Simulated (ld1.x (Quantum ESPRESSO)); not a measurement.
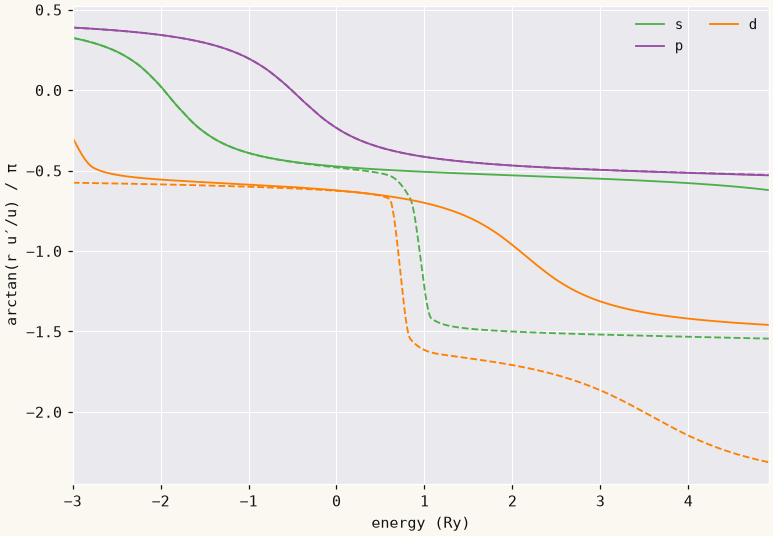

**Figure 1.** Unwrapped phase arctan(r u′/u) in units of π against energy, all-electron (solid) and pseudo (dashed); the pseudo phase is matched to the all-electron one at the reference energy. Here u = r R(r). A near-vertical step is a level narrower than the spacing of the points behind the curves.

- Range over which the phases agree within 0.05 rad: s: up to about 0.4 Ry; p: over the whole range drawn; d: between about -1.2 and 0.6 Ry.
- Ghost states: Going away from the reference energies, the phases part by more than π/2 in: s at about 0.9 Ry (above its reference energy, pseudo phase lower); d at about 0.7 Ry (above its reference energy, pseudo phase lower). Such a step is either a state that only one of the two atoms has or an ordinary level shifted in energy. The separate test gives: ghost states below the valence levels: s at -568.7 eV, p at -217.8 eV. The bound ghosts lie below the range of the plot.

# Pseudopotential generation: At (part 1 of 2)

- system: astatine (At, Z = 85), core [Xe] 4f14 5d10, reference valence 6s2 6p5, valence charge 7.
- method: TM potential, PBEsol, scalar-relativistic, made with ld1.x (Quantum ESPRESSO) 7.5

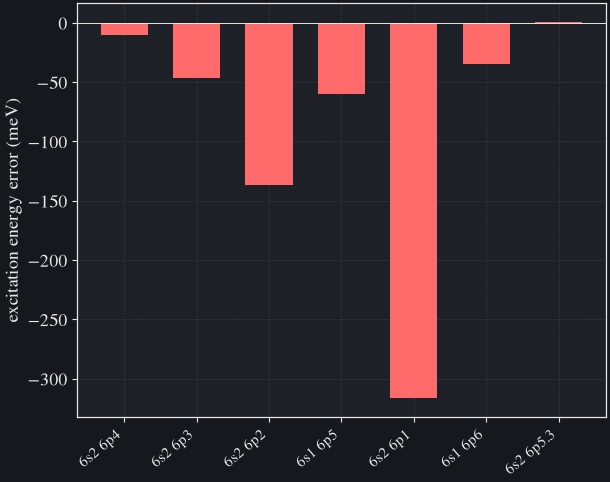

**Figure 2.** Errors, all-electron minus pseudo, of the energies of valence configurations relative to the unpolarised reference 6s2 6p5.

- Worst configuration: 6s2 6p1 (charge +4): the error is -317 meV on an all-electron energy of +94.16 eV relative to the reference, or 0.34 %.
- Errors in meV: 6s2 6p4: -10; 6s2 6p3: -47; 6s2 6p2: -137; 6s1 6p5: -60; 6s2 6p1: -317; 6s1 6p6: -35; 6s2 6p5.3: +0.5.
- Configurations within 10 meV and within 50 meV: 1 and 4 of 7. The potential isn't sound: its ghost test gives ghost states below the valence levels: s at -568.7 eV, p at -217.8 eV.

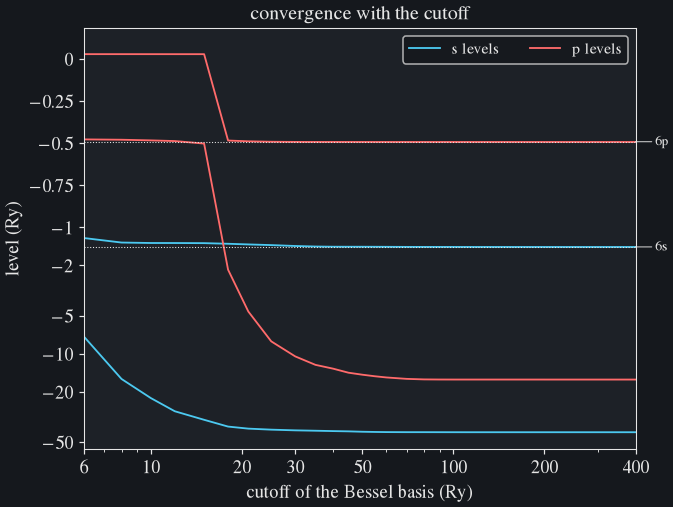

**Figure 3.** The pseudo-atom Hamiltonian at the reference potential is diagonalised in spherical Bessel functions (20 bohr box) up to the cutoff. Curves: the lowest levels of each channel that holds a bound state. Dotted lines: the all-electron valence levels.

- Ghost states: below the valence levels: s at -568.7 eV, p at -217.8 eV. A ghost is a state of the pseudo-atom that lies below a valence level of its channel, or is bound in a channel without one, and matches no all-electron valence level; bound levels above the valence ones can be real empty states. In Ry: s -41.80, p -16.01.
- All-electron valence levels: 6s: -1.43 Ry; 6p: -0.49 Ry.
- Onset of the ghost: the lowest s curve lies clearly below the lowest valence level of its channel already at the lowest cutoff, 6 Ry, and ends at -41.80 Ry.

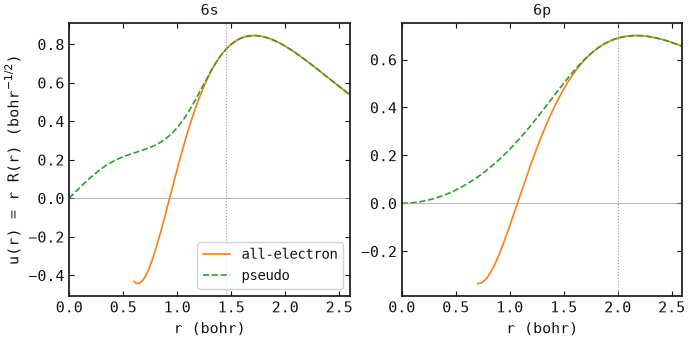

**Figure 4.** Pseudo-waves (dashed) against the all-electron radial functions (solid). Dotted lines mark the matching radii. The innermost oscillations of some all-electron curves aren't drawn. Pseudo-waves: 6s has no node; 6p has no node.

Input and output of the run follow.

**The input**
```
 &input
   title='At', zed=85., rel=1, dft='PBESOL', iswitch=3,
   config='[Xe] 4f14 5d10 6s2 6p5 6d-2',
   nld=3, rlderiv=2.20, eminld=-3.0, emaxld=5.0, deld=0.02
 /
 &inputp
   pseudotype=2, tm=.true., lloc=2,
   nlcc=.true., rcore=1.54,
   file_pseudopw='At.UPF', file_wfcaegen='ae.wfc', file_wfcncgen='nc.wfc', file_beta='beta', file_chi='chi'
 /
3
6S  1  0   2.00   0.00  1.45  1.45  0.0
6P  2  1   5.00   0.00  2.00  2.00  0.0
6D  3  2  -2.00   0.30  2.00  2.00  0.0
 &test
   configts(1)='6s2 6p5'
 /
```

**Input of the test run**
```
 &input
   title='At', zed=85., rel=1, dft='PBESOL', iswitch=2,
   config='[Xe] 4f14 5d10 6s2 6p5 6d-2'
 /
 &test
   file_pseudo='At.UPF', nconf=8,
   configts(1)='6s2 6p5',
   configts(2)='6s2 6p4',
   configts(3)='6s2 6p3',
   configts(4)='6s2 6p2',
   configts(5)='6s1 6p5',
   configts(6)='6s2 6p1',
   configts(7)='6s1 6p6',
   configts(8)='6s2 6p5.3'
 /
```

Run as:
```bash
ld1.x < At.in > At.out
```

**The program's output**
```
     Program LD1 v.7.5
     --------------------------- All-electron run ----------------------------

     At
     scalar relativistic calculation

     atomic number is 85.00
     dft =PBESOL   lsd =0 sic =0 latt =0  beta=0.20 tr2=1.0E-14
     Exchange-correlation= PBESOL
                           (   1   4  10   8   0   0   0)
     mesh =1285 r(mesh) = 100.21809 a.u. xmin = -7.00 dx = 0.01250
     1 Ry =  13.60569312 eV, c = 137.03599908

     n l     nl                  e(Ry)          e(Ha)          e(eV)
     1 0     1S 1( 2.00)     -7049.4427     -3524.7214    -95912.5543
     2 0     2S 1( 2.00)     -1278.0013      -639.0006    -17388.0934
     2 1     2P 1( 6.00)     -1086.6830      -543.3415    -14785.0760
     3 0     3S 1( 2.00)      -311.8023      -155.9012     -4242.2871
     3 1     3P 1( 6.00)      -257.5486      -128.7743     -3504.1267
     4 0     4S 1( 2.00)       -73.4093       -36.7046      -998.7842
     4 1     4P 1( 6.00)       -55.6473       -27.8237      -757.1203
     3 2     3D 1(10.00)      -204.8245      -102.4123     -2786.7799
     5 0     5S 1( 2.00)       -13.7091        -6.8546      -186.5224
     5 1     5P 1( 6.00)        -8.5830        -4.2915      -116.7780
     4 2     4D 1(10.00)       -35.9031       -17.9515      -488.4862
     4 3     4F 1(14.00)       -14.2974        -7.1487      -194.5256
     5 2     5D 1(10.00)        -2.9104        -1.4552       -39.5984
     6 0     6S 1( 2.00)        -1.4284        -0.7142       -19.4349
     6 1     6P 1( 5.00)        -0.4919        -0.2459        -6.6926

     final scf error:  9.3E-16 reached in  26 iterations

     Etot =  -45723.986014 Ry,  -22861.993007 Ha, -622106.522073 eV

     Ekin =   52269.747778 Ry,   26134.873889 Ha,  711166.147889 eV
     Encl = -114619.253969 Ry,  -57309.626984 Ha,-1559474.395487 eV
     Eh   =   17435.968351 Ry,    8717.984175 Ha,  237228.434682 eV
     Exc  =    -810.448175 Ry,    -405.224087 Ha,  -11026.709157 eV

     normalization and overlap integrals

     s(1S/1S) =  1.000000  <r> =   0.0153  <r2> =    0.0003  r(max) =   0.0093
     s(2S/2S) =  1.000000  <r> =   0.0643  <r2> =    0.0049  r(max) =   0.0541
     s(2P/2P) =  1.000000  <r> =   0.0588  <r2> =    0.0042  r(max) =   0.0454
     s(3S/3S) =  1.000000  <r> =   0.1659  <r2> =    0.0315  r(max) =   0.1526
     s(3P/3P) =  1.000000  <r> =   0.1685  <r2> =    0.0330  r(max) =   0.1545
     s(4S/4S) =  1.000000  <r> =   0.3633  <r2> =    0.1489  r(max) =   0.3438
     s(4P/4P) =  1.000000  <r> =   0.3886  <r2> =    0.1714  r(max) =   0.3614
     s(3D/3D) =  1.000000  <r> =   0.1528  <r2> =    0.0273  r(max) =   0.1249
     s(5S/5S) =  1.000000  <r> =   0.7883  <r2> =    0.6953  r(max) =   0.7370
     s(5P/5P) =  1.000000  <r> =   0.8950  <r2> =    0.9012  r(max) =   0.8145
     s(4D/4D) =  1.000000  <r> =   0.4065  <r2> =    0.1905  r(max) =   0.3706
     s(4F/4F) =  1.000000  <r> =   0.4178  <r2> =    0.2072  r(max) =   0.3270
     s(5D/5D) =  1.000000  <r> =   1.1231  <r2> =    1.4490  r(max) =   0.9703
     s(6S/6S) =  1.000000  <r> =   1.9516  <r2> =    4.2950  r(max) =   1.7029
     s(6P/6P) =  1.000000  <r> =   2.6279  <r2> =    7.9396  r(max) =   2.1594

     ------------------------ End of All-electron run ------------------------

     --------------------- Generating NC pseudopotential ---------------------

      Generating local pot.: lloc=2, matching radius rcloc =   2.0000

      Computing core charge for nlcc:

       r > 1.54 : true rho core
       r < 1.54 : rho core = a sin(br)/r    a=   7.86  b=   1.74

      Integrated core pseudo-charge :   9.03

      Wfc   6S  rcut= 1.466  Using Troullier-Martins method

      Wfc   6P  rcut= 1.979  Using Troullier-Martins method

     ------------------- End of pseudopotential generation -------------------

     --------------------------- All-electron run ----------------------------

     At
     scalar relativistic calculation

     atomic number is 85.00
     dft =PBESOL   lsd =0 sic =0 latt =0  beta=0.20 tr2=1.0E-14
     Exchange-correlation= PBESOL
                           (   1   4  10   8   0   0   0)
     mesh =1285 r(mesh) = 100.21809 a.u. xmin = -7.00 dx = 0.01250
     1 Ry =  13.60569312 eV, c = 137.03599908

     n l     nl                  e(Ry)          e(Ha)          e(eV)
     1 0     1S 1( 2.00)     -7049.4427     -3524.7214    -95912.5543
     2 0     2S 1( 2.00)     -1278.0013      -639.0006    -17388.0934
     2 1     2P 1( 6.00)     -1086.6830      -543.3415    -14785.0760
     3 0     3S 1( 2.00)      -311.8023      -155.9012     -4242.2871
     3 1     3P 1( 6.00)      -257.5486      -128.7743     -3504.1267
     4 0     4S 1( 2.00)       -73.4093       -36.7046      -998.7842
     4 1     4P 1( 6.00)       -55.6473       -27.8237      -757.1203
     3 2     3D 1(10.00)      -204.8245      -102.4123     -2786.7799
     5 0     5S 1( 2.00)       -13.7091        -6.8546      -186.5224
     5 1     5P 1( 6.00)        -8.5830        -4.2915      -116.7780
     4 2     4D 1(10.00)       -35.9031       -17.9515      -488.4862
     4 3     4F 1(14.00)       -14.2974        -7.1487      -194.5256
     5 2     5D 1(10.00)        -2.9104        -1.4552       -39.5984
     6 0     6S 1( 2.00)        -1.4284        -0.7142       -19.4349
     6 1     6P 1( 5.00)        -0.4919        -0.2459        -6.6926

     final scf error:  9.3E-16 reached in  26 iterations

     Etot =  -45723.986014 Ry,  -22861.993007 Ha, -622106.522073 eV

     Ekin =   52269.747778 Ry,   26134.873889 Ha,  711166.147889 eV
     Encl = -114619.253969 Ry,  -57309.626984 Ha,-1559474.395487 eV
     Eh   =   17435.968351 Ry,    8717.984175 Ha,  237228.434682 eV
     Exc  =    -810.448175 Ry,    -405.224087 Ha,  -11026.709157 eV

     normalization and overlap integrals

     s(1S/1S) =  1.000000  <r> =   0.0153  <r2> =    0.0003  r(max) =   0.0093
     s(2S/2S) =  1.000000  <r> =   0.0643  <r2> =    0.0049  r(max) =   0.0541
     s(2P/2P) =  1.000000  <r> =   0.0588  <r2> =    0.0042  r(max) =   0.0454
     s(3S/3S) =  1.000000  <r> =   0.1659  <r2> =    0.0315  r(max) =   0.1526
     s(3P/3P) =  1.000000  <r> =   0.1685  <r2> =    0.0330  r(max) =   0.1545
     s(4S/4S) =  1.000000  <r> =   0.3633  <r2> =    0.1489  r(max) =   0.3438
     s(4P/4P) =  1.000000  <r> =   0.3886  <r2> =    0.1714  r(max) =   0.3614
     s(3D/3D) =  1.000000  <r> =   0.1528  <r2> =    0.0273  r(max) =   0.1249
     s(5S/5S) =  1.000000  <r> =   0.7883  <r2> =    0.6953  r(max) =   0.7370
     s(5P/5P) =  1.000000  <r> =   0.8950  <r2> =    0.9012  r(max) =   0.8145
     s(4D/4D) =  1.000000  <r> =   0.4065  <r2> =    0.1905  r(max) =   0.3706
     s(4F/4F) =  1.000000  <r> =   0.4178  <r2> =    0.2072  r(max) =   0.3270
     s(5D/5D) =  1.000000  <r> =   1.1231  <r2> =    1.4490  r(max) =   0.9703
     s(6S/6S) =  1.000000  <r> =   1.9516  <r2> =    4.2950  r(max) =   1.7029
     s(6P/6P) =  1.000000  <r> =   2.6279  <r2> =    7.9396  r(max) =   2.1594

     ------------------------ End of All-electron run ------------------------

     Computing logarithmic derivative in   2.20035
     Computing logarithmic derivative in   2.20035
     Computing the partial wave expansion
     R is outside the sphere for l=    0 j= 0.00
     R is outside the sphere for l=    1 j= 0.00
       no projector for channel:   2

     ---------------------- Testing the pseudopotential ----------------------

     At
     scalar relativistic calculation

     atomic number is 85.00   valence charge is  7.00
     dft =PBESOL   lsd =0 sic =0 latt =0  beta=0.20 tr2=1.0E-14
     mesh =1285 r(mesh) = 100.21809 xmin = -7.00 dx = 0.01250

     n l     nl             e AE (Ry)        e PS (Ry)    De AE-PS (Ry)
     1 0     6S   1( 2.00)       -1.42844       -1.42844       -0.00000
     2 1     6P   1( 5.00)       -0.49190       -0.49190       -0.00000

     eps = 1.4E-15  iter =  5

     Etot =  -45723.986014 Ry,  -22861.993007 Ha, -622106.522073 eV
     Etotps =   -33.733604 Ry,     -16.866802 Ha,    -458.969067 eV

     Ekin =       5.851254 Ry,       2.925627 Ha,      79.610365 eV
     Encl =     -30.394908 Ry,     -15.197454 Ha,    -413.543788 eV
     Ehrt =      18.147696 Ry,       9.073848 Ha,     246.911980 eV
     Ecxc =     -16.669760 Ry,      -8.334880 Ha,    -226.803637 eV
     (Ecc =     -11.158105 Ry,      -5.579052 Ha,    -151.813748 eV)
     Epseu=     -10.667886 Ry,      -5.333943 Ha,    -145.143987 eV

     ---------------------- End of pseudopotential test ----------------------
```

**Output of the test run (extracts)**
```
     ---------------------- Testing the pseudopotential ----------------------

     At
     scalar relativistic calculation

     atomic number is 85.00   valence charge is  7.00
     dft =PBESOL   lsd =0 sic =0 latt =0  beta=0.20 tr2=1.0E-14
     mesh =1285 r(mesh) = 100.21809 xmin = -7.00 dx = 0.01250

     n l     nl             e AE (Ry)        e PS (Ry)    De AE-PS (Ry)
     1 0     6S   1( 2.00)       -1.42844       -1.42844       -0.00000
     2 1     6P   1( 5.00)       -0.49190       -0.49190       -0.00000

     eps = 1.8E-15  iter =  4

     Etot =  -45723.986014 Ry,  -22861.993007 Ha, -622106.522073 eV
     Etotps =   -33.733604 Ry,     -16.866802 Ha,    -458.969070 eV

     Ekin =       5.851254 Ry,       2.925627 Ha,      79.610361 eV
     Encl =     -30.394908 Ry,     -15.197454 Ha,    -413.543789 eV
     Ehrt =      18.147696 Ry,       9.073848 Ha,     246.911980 eV
     Ecxc =     -16.669760 Ry,      -8.334880 Ha,    -226.803637 eV
     (Ecc =     -11.158105 Ry,      -5.579052 Ha,    -151.813748 eV)
     Epseu=     -10.667886 Ry,      -5.333943 Ha,    -145.143986 eV

     ---------------------- End of pseudopotential test ----------------------

     ---------------------- Testing the pseudopotential ----------------------

     At
     scalar relativistic calculation

     atomic number is 85.00   valence charge is  7.00
     dft =PBESOL   lsd =0 sic =0 latt =0  beta=0.20 tr2=1.0E-14
     mesh =1285 r(mesh) = 100.21809 xmin = -7.00 dx = 0.01250

     n l     nl             e AE (Ry)        e PS (Ry)    De AE-PS (Ry)
     1 0     6S   1( 2.00)       -2.05400       -2.05584        0.00185
     2 1     6P   1( 4.00)       -1.06659       -1.06752        0.00093

     eps = 9.2E-15  iter =  9

     Etot =  -45723.212856 Ry,  -22861.606428 Ha, -622096.002716 eV
     Etotps =   -32.959701 Ry,     -16.479851 Ha,    -448.439584 eV
     dEtot_ae =       0.773159 Ry
     dEtot_ps =       0.773903 Ry,   Delta E=      -0.000744 Ry

     Ekin =       5.484747 Ry,       2.742374 Ha,      74.623785 eV
     Encl =     -26.113265 Ry,     -13.056633 Ha,    -355.289072 eV
     Ehrt =      14.150107 Ry,       7.075053 Ha,     192.522013 eV
     Ecxc =     -16.110431 Ry,      -8.055215 Ha,    -219.193577 eV
     (Ecc =     -11.158105 Ry,      -5.579052 Ha,    -151.813748 eV)
     Epseu=     -10.370860 Ry,      -5.185430 Ha,    -141.102733 eV

     ---------------------- End of pseudopotential test ----------------------

     ---------------------- Testing the pseudopotential ----------------------

     At
     scalar relativistic calculation

     atomic number is 85.00   valence charge is  7.00
     dft =PBESOL   lsd =0 sic =0 latt =0  beta=0.20 tr2=1.0E-14
     mesh =1285 r(mesh) = 100.21809 xmin = -7.00 dx = 0.01250

     n l     nl             e AE (Ry)        e PS (Ry)    De AE-PS (Ry)
     1 0     6S   1( 2.00)       -2.74430       -2.75028        0.00599  !
     2 1     6P   1( 3.00)       -1.70040       -1.70381        0.00341

     eps = 9.6E-15  iter = 13

     Etot =  -45721.834306 Ry,  -22860.917153 Ha, -622077.246594 eV
     Etotps =   -31.578454 Ry,     -15.789227 Ha,    -429.646760 eV
     dEtot_ae =       2.151708 Ry
     dEtot_ps =       2.155150 Ry,   Delta E=      -0.003442 Ry

     Ekin =       4.907143 Ry,       2.453572 Ha,      66.765084 eV
     Encl =     -21.594491 Ry,     -10.797246 Ha,    -293.808019 eV
     Ehrt =      10.370756 Ry,       5.185378 Ha,     141.101325 eV
     Ecxc =     -15.469456 Ry,      -7.734728 Ha,    -210.472667 eV
     (Ecc =     -11.158105 Ry,      -5.579052 Ha,    -151.813748 eV)
     Epseu=      -9.792407 Ry,      -4.896203 Ha,    -133.232483 eV

     ---------------------- End of pseudopotential test ----------------------

     ---------------------- Testing the pseudopotential ----------------------

     At
     scalar relativistic calculation

     atomic number is 85.00   valence charge is  7.00
     dft =PBESOL   lsd =0 sic =0 latt =0  beta=0.20 tr2=1.0E-14
     mesh =1285 r(mesh) = 100.21809 xmin = -7.00 dx = 0.01250

     n l     nl             e AE (Ry)        e PS (Ry)    De AE-PS (Ry)
     1 0     6S   1( 2.00)       -3.48403       -3.49717        0.01314  !
     2 1     6P   1( 2.00)       -2.37958       -2.38775        0.00817  !

     eps = 1.3E-15  iter =  7

     Etot =  -45719.798698 Ry,  -22859.899349 Ha, -622049.550731 eV
     Etotps =   -29.536235 Ry,     -14.768117 Ha,    -401.860946 eV
     dEtot_ae =       4.187316 Ry
     dEtot_ps =       4.197370 Ry,   Delta E=      -0.010053 Ry

     Ekin =       4.126090 Ry,       2.063045 Ha,      56.138311 eV
     Encl =     -17.007975 Ry,      -8.503988 Ha,    -231.405290 eV
     Ehrt =       7.004041 Ry,       3.502020 Ha,      95.294830 eV
     Ecxc =     -14.770999 Ry,      -7.385499 Ha,    -200.969674 eV
     (Ecc =     -11.158105 Ry,      -5.579052 Ha,    -151.813748 eV)
     Epseu=      -8.887392 Ry,      -4.443696 Ha,    -120.919123 eV

     ---------------------- End of pseudopotential test ----------------------

     ---------------------- Testing the pseudopotential ----------------------

     At
     scalar relativistic calculation

     atomic number is 85.00   valence charge is  7.00
     dft =PBESOL   lsd =0 sic =0 latt =0  beta=0.20 tr2=1.0E-14
     mesh =1285 r(mesh) = 100.21809 xmin = -7.00 dx = 0.01250

     n l     nl             e AE (Ry)        e PS (Ry)    De AE-PS (Ry)
     1 0     6S   1( 1.00)       -2.12771       -2.13623        0.00852  !
     2 1     6P   1( 5.00)       -1.11918       -1.12156        0.00238

     eps = 2.6E-15  iter =  7

     Etot =  -45722.214981 Ry,  -22861.107491 Ha, -622082.425939 eV
     Etotps =   -31.958179 Ry,     -15.979090 Ha,    -434.813183 eV
     dEtot_ae =       1.771033 Ry
     dEtot_ps =       1.775425 Ry,   Delta E=      -0.004392 Ry

     Ekin =       5.750652 Ry,       2.875326 Ha,      78.241610 eV
     Encl =     -26.137890 Ry,     -13.068945 Ha,    -355.624105 eV
     Ehrt =      13.800485 Ry,       6.900243 Ha,     187.765167 eV
     Ecxc =     -15.910130 Ry,      -7.955065 Ha,    -216.468353 eV
     (Ecc =     -11.158105 Ry,      -5.579052 Ha,    -151.813748 eV)
     Epseu=      -9.461297 Ry,      -4.730648 Ha,    -128.727502 eV

     ---------------------- End of pseudopotential test ----------------------
```

(Continued in part 2.) Outcome of the run: generated, with a ghost state.

Timing: the calculation behind this took 1.6 s on one thread (processor not recorded).
